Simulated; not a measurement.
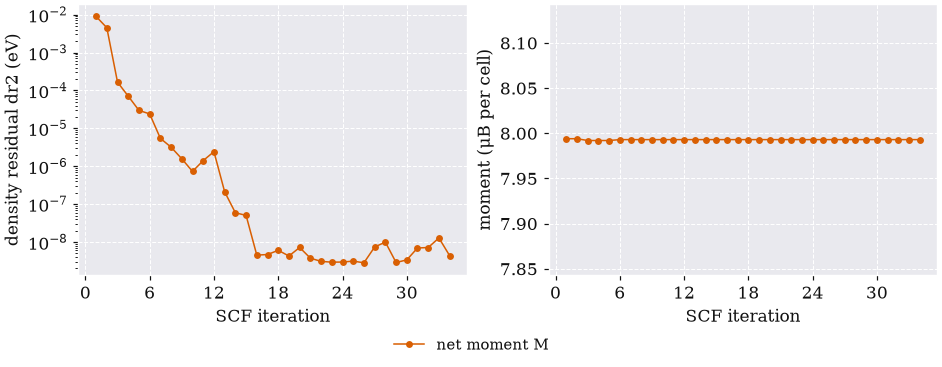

The plot shows the SCF iterations of a calculation: density residual dr2, magnetic moments. The run starts from the density of an earlier run. dr2 is the charge part; the magnetisation has a residual of its own.

The run: Ho2TeO2 (I4/mmm, 5 atoms in the cell), by DFT, PAW plane waves, PBE+U; cutoff 420 eV, 6×6×6 k-mesh, Fermi–Dirac smearing of 0.0509 eV, collinear spins, U = 2.98 eV on Ho f.

**Did the calculation converge?**

It was still iterating, at step 34, when the time limit ended it. The residual stalls around 4 × 10⁻⁹ from about step 16 on. The program keeps the magnetisation out of the quasi-Newton mixer until iteration 5 and then restarts the mixer with it.

**What happens to the magnetisation?**

The net moment stays at 8.0 μB per cell, though in an unconverged run this needn't be final.

The run behind this (5 atoms in its input) was stopped at its time limit after 27 min of wall time on one thread of Arm Neoverse N1, with a peak memory of 1 GiB. The host was shared, and the program was a development build.
